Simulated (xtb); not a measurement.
# Energy and gradient calculation of CH7GeN2

- system: CH7GeN2, multiplicity 2
- method: GFN1-xTB, ALPB solvent ether (xtb 6.7.1)

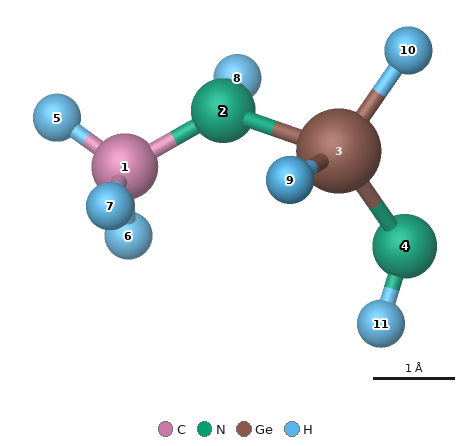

The structure as given in the input (ball-and-stick view, seen at a tilt; atoms are numbered from 1 in the order of the input). Sticks mark near contacts. Bond lengths as drawn: C–H 1.08 to 1.18 Å, C–N 1.42 Å, Ge–H 1.48 to 1.53 Å, Ge–N 1.78 to 1.83 Å and H–N 0.99 to 1.01 Å.

Input (geo.gen):
```
11 C
 C N Ge H
   1  1     -0.92485900      1.24487400     -0.10549600
   2  2      0.09921800      0.46092400     -0.69793100
   3  3      1.20696600     -0.70332100      0.18019100
   4  2      0.21587800     -2.18218600      0.30970900
   5  4     -1.16478500      2.14846400     -0.63824600
   6  4     -1.93860100      0.64158300      0.00593400
   7  4     -0.61818800      1.49583300      0.89428000
   8  4     -0.22022700      0.20157600     -1.59781200
   9  4      1.63657800      0.07380600      1.35860000
  10  4      2.29308900     -0.98997800     -0.85486000
  11  4     -0.41409500     -2.27505900      1.09552800
```

File .CHRG:
```
0
```

File .UHF:
```
1
```

Run on 1 thread of Intel Xeon (Granite Rapids), 64 GiB of memory available, shared host.

Command:
```bash
xtb geo.gen --cma --norestart --gfn 1 --alpb ether --grad > geo.out
```

Log:
```
* xtb version 6.7.1
   ID    Z sym.   atoms
    1    6 C      1
    2    7 N      2, 4
    3   32 Ge     3
    4    1 H      5-11

           -------------------------------------------------
          |                Calculation Setup                |
           -------------------------------------------------

          program call               : xtb geo.gen --cma --norestart --gfn 1 --alpb ether --grad
          coordinate file            : geo.gen
          omp threads                :                     1

           -------------------------------------------------
          |                 G F N 1 - x T B                 |
           -------------------------------------------------

      * Hamiltonian:
        H0-scaling (s, p, d)           1.850000    2.250000    2.000000
        zeta-weighting                 0.000000
      * Dispersion:
        s8                             2.400000
        a1                             0.630000
        a2                             5.000000
        s9                             0.000000
      * Repulsion:
        kExp                           1.500000
        rExp                           1.000000
      * Coulomb:
        alpha                          2.000000
        third order                    atomic
        anisotropic                    false
      * Halogen bond correction:
        rad-scale                      1.300000
        damping                        0.440000

      * Solvation model:               ALPB
        Solvent                        ether
        Parameter file                 internal GFN1-xTB/ALPB
        Dielectric constant                4.3300E+00
        Reference state                gsolv [1 M gas/solution]
        Free energy shift                  1.3619E-02 Eh       8.5463E+00 kcal/mol
        Temperature                        2.9815E+02 K
        Density                            7.1300E-01 kg/L
        Solvent mass                       7.4120E+01 g/mol
        Interaction kernel             P16
        Born radius scaling (c1)           1.8244E+00
        Born radii integrator          GBOBC
        Born offset                        0.0000E+00 a0       0.0000E+00 AA
        H-bond correction              true
        Ion screening                  false
        Surface tension                    1.0000E-05 Eh       1.5569E+01 dyn/cm
        Grid points                               230 per atom

          ...................................................
          :                      SETUP                      :
          :.................................................:
          :  # basis functions                  36          :
          :  # atomic orbitals                  35          :
          :  # shells                           23          :
          :  # electrons                        25          :
          :  # halogen bonds                     0          :
          :  max. iterations                   250          :
          :  Hamiltonian                  GFN1-xTB          :
          :  restarted?                      false          :
          :  GBSA solvation                   true          :
          :  PC potential                    false          :
          :  electronic temp.          300.0000000     K    :
          :  accuracy                    1.0000000          :
          :  -> integral cutoff          0.2500000E+02      :
          :  -> integral neglect         0.1000000E-07      :
          :  -> SCF convergence          0.1000000E-05 Eh   :
          :  -> wf. convergence          0.2000000E-04 e    :
          :  Broyden damping             0.4000000          :
          :  net charge                          0          :
          :  unpaired electrons                  1          :
          ...................................................

 iter      E             dE          RMSdq      gap      omega  full diag
   1    -13.9423808 -0.139424E+02  0.606E+00    4.26       0.0  T
   2    -13.9409952  0.138561E-02  0.417E+00    4.68       1.0  T
   3    -13.8848234  0.561718E-01  0.343E+00    4.27       1.0  T
   4    -13.9899736 -0.105150E+00  0.626E-01    4.61       1.0  T
   5    -13.9921911 -0.221747E-02  0.437E-01    5.22       1.0  T
   6    -13.9967850 -0.459389E-02  0.938E-02    4.90       1.0  T
   7    -13.9969056 -0.120603E-03  0.424E-02    4.91       1.0  T
   8    -13.9969059 -0.353076E-06  0.388E-02    4.90       1.0  T
   9    -13.9969289 -0.230068E-04  0.384E-03    4.90       7.9  T
  10    -13.9969291 -0.128440E-06  0.166E-03    4.91      18.2  T
  11    -13.9969291 -0.434507E-07  0.924E-05    4.91     326.3  T
  12    -13.9969291  0.785967E-10  0.128E-04    4.91     236.0  T

   *** convergence criteria satisfied after 12 iterations ***

         #    Occupation            Energy/Eh            Energy/eV
      -------------------------------------------------------------
         1        2.0000           -0.7592867             -20.6612
       ...           ...                  ...                  ...
         7        2.0000           -0.5169175             -14.0660
         8        2.0000           -0.4962219             -13.5029
         9        2.0000           -0.4734137             -12.8822
        10        2.0000           -0.4631953             -12.6042
        11        2.0000           -0.4253837             -11.5753
        12        2.0000           -0.4081236             -11.1056
        13        1.0000           -0.3851788             -10.4812 (HOMO)
        14                         -0.2049193              -5.5761 (LUMO)
        15                         -0.1814943              -4.9387
        16                         -0.1683865              -4.5820
        17                         -0.1483514              -4.0368
        18                         -0.1350520              -3.6750
       ...                                ...                  ...
        35                          0.6225666              16.9409
      -------------------------------------------------------------
                  HL-Gap            0.1802595 Eh            4.9051 eV
             Fermi-level           -0.3458502 Eh           -9.4111 eV

 SCC (total)                   0 d,  0 h,  0 min,  0.006 sec
 SCC setup                      ...        0 min,  0.000 sec (  2.732%)
 Dispersion                     ...        0 min,  0.000 sec (  0.689%)
 classical contributions        ...        0 min,  0.000 sec (  0.126%)
 integral evaluation            ...        0 min,  0.001 sec ( 22.945%)
 iterations                     ...        0 min,  0.002 sec ( 29.053%)
 molecular gradient             ...        0 min,  0.003 sec ( 43.210%)
 printout                       ...        0 min,  0.000 sec (  1.148%)

         :::::::::::::::::::::::::::::::::::::::::::::::::::::
         ::                     SUMMARY                     ::
         :::::::::::::::::::::::::::::::::::::::::::::::::::::
         :: total energy             -13.869509481613 Eh    ::
         :: total w/o Gsasa/hb       -13.859705060195 Eh    ::
         :: gradient norm              0.081234616195 Eh/a0 ::
         :: HOMO-LUMO gap              4.905110286511 eV    ::
         ::.................................................::
         :: SCC energy               -13.996929115369 Eh    ::
         :: -> electrostatic           0.050932580530 Eh    ::
         :: -> Gsolv                  -0.014183617526 Eh    ::
         ::    -> Gelec               -0.004379196108 Eh    ::
         ::    -> Gsasa               -0.016907938026 Eh    ::
         ::    -> Ghb                 -0.006515897983 Eh    ::
         ::    -> Gshift               0.013619414591 Eh    ::
         :: repulsion energy           0.130729509904 Eh    ::
         :: dispersion energy         -0.003309876148 Eh    ::
         :: halogen bond corr.         0.000000000000 Eh    ::
         :: add. restraining           0.000000000000 Eh    ::
         :: total charge               0.000000000000 e     ::
         :::::::::::::::::::::::::::::::::::::::::::::::::::::

           -------------------------------------------------
          |                Property Printout                |
           -------------------------------------------------

    * Orbital Energies and Occupations

         #    Occupation            Energy/Eh            Energy/eV
      -------------------------------------------------------------
         1        2.0000           -0.7592867             -20.6612
         2        2.0000           -0.7055636             -19.1994
         3        2.0000           -0.6356439             -17.2967
         4        2.0000           -0.6121955             -16.6587
         5        2.0000           -0.5593949             -15.2219
         6        2.0000           -0.5387172             -14.6592
         7        2.0000           -0.5169175             -14.0660
         8        2.0000           -0.4962219             -13.5029
         9        2.0000           -0.4734137             -12.8822
        10        2.0000           -0.4631953             -12.6042
        11        2.0000           -0.4253837             -11.5753
        12        2.0000           -0.4081236             -11.1056
        13        1.0000           -0.3851788             -10.4812 (HOMO)
        14                         -0.2049193              -5.5761 (LUMO)
        15                         -0.1814943              -4.9387
        16                         -0.1683865              -4.5820
        17                         -0.1483514              -4.0368
        18                         -0.1350520              -3.6750
        19                         -0.1136640              -3.0930
        20                         -0.0804910              -2.1903
        21                         -0.0626483              -1.7047
        22                         -0.0491422              -1.3372
        23                         -0.0338070              -0.9199
        24                         -0.0278099              -0.7567
       ...                                ...                  ...
        35                          0.6225666              16.9409
      -------------------------------------------------------------
                  HL-Gap            0.1802595 Eh            4.9051 eV
             Fermi-level           -0.3458502 Eh           -9.4111 eV

  Mulliken/CM5 charges         n(s)   n(p)   n(d)
     1C     0.06592 -0.01407   0.989  2.945  0.000
     2N    -0.38390 -0.74601   1.521  3.863  0.000
     3Ge    0.32490  0.31296   1.297  1.877  0.501
     4N    -0.47933 -0.73922   1.614  3.866  0.000
     5H     0.04363  0.10543   0.956  0.000  0.000
     6H     0.02828  0.07752   0.972  0.000  0.000
     7H     0.03612  0.10234   0.964  0.000  0.000
     8H     0.23188  0.43783   0.768  0.000  0.000
     9H    -0.03915  0.03504   1.039  0.000  0.000
    10H    -0.05733  0.00925   1.057  0.000  0.000
    11H     0.22899  0.41894   0.771  0.000  0.000

Wiberg/Mayer (AO) data.
largest (>0.10) Wiberg bond orders for each atom

 ---------------------------------------------------------------------------
     #   Z sym  total        # sym  WBO       # sym  WBO       # sym  WBO
 ---------------------------------------------------------------------------
     1   6 C    3.972 --     2 N    1.011     7 H    0.984     5 H    0.972
                             6 H    0.954
     2   7 N    3.210 --     1 C    1.011     8 H    0.929     3 Ge   0.903
                             4 N    0.303
     3  32 Ge   4.244 --     4 N    1.440    10 H    0.912     2 N    0.903
                             9 H    0.902
     4   7 N    2.792 --     3 Ge   1.440    11 H    0.915     2 N    0.303
     5   1 H    1.011 --     1 C    0.972
     6   1 H    1.006 --     1 C    0.954
     7   1 H    1.008 --     1 C    0.984
     8   1 H    0.952 --     2 N    0.929
     9   1 H    0.999 --     3 Ge   0.902
    10   1 H    0.998 --     3 Ge   0.912
    11   1 H    0.952 --     4 N    0.915
 ---------------------------------------------------------------------------

Topologies differ in total number of bonds
Writing topology from bond orders to xtbtopo.mol

 dipole moment from electron density (au)
     X       Y       Z
   1.6245  -0.0199   0.3741  total (Debye):    4.237

           -------------------------------------------------
          | TOTAL ENERGY              -13.869509481613 Eh   |
          | GRADIENT NORM               0.081234616195 Eh/α |
          | HOMO-LUMO GAP               4.905110286511 eV   |
           -------------------------------------------------

------------------------------------------------------------------------
------------------------------------------------------------------------
 total:
 *  cpu-time:     0 d,  0 h,  0 min,  0.011 sec
 * ratio c/w:     1.000 speedup
 SCF:
 *  cpu-time:     0 d,  0 h,  0 min,  0.007 sec
 * ratio c/w:     1.000 speedup
```

Standard error:
```
normal termination of xtb
```

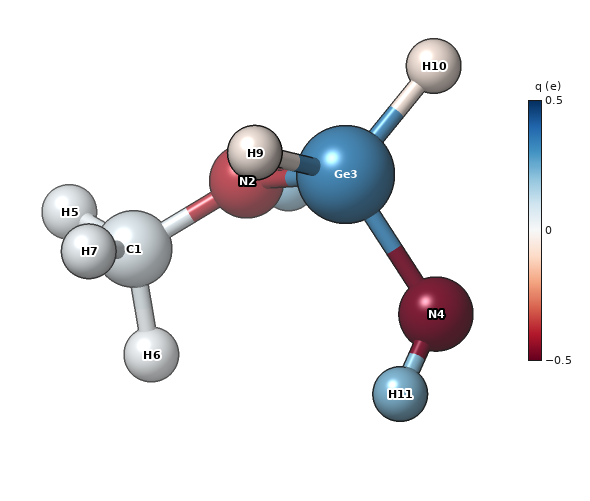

Mulliken charges, as the colour of each atom (ball-and-stick view, seen at a tilt; atoms are numbered from 1 in the order of the input). By element: C +0.07, N −0.48 to −0.38, Ge +0.32 and H −0.06 to +0.23 e.

Results in brief:

```tsv
quantity	value
outcome	converged
electrons treated	25
total energy	−13.869509 hartree
dispersion energy	−0.003310 hartree
solvation energy	−0.014184 hartree
basis functions	36
largest force	2.898 eV/Å
dipole moment	4.24 D
peak memory	0.068 GiB
```
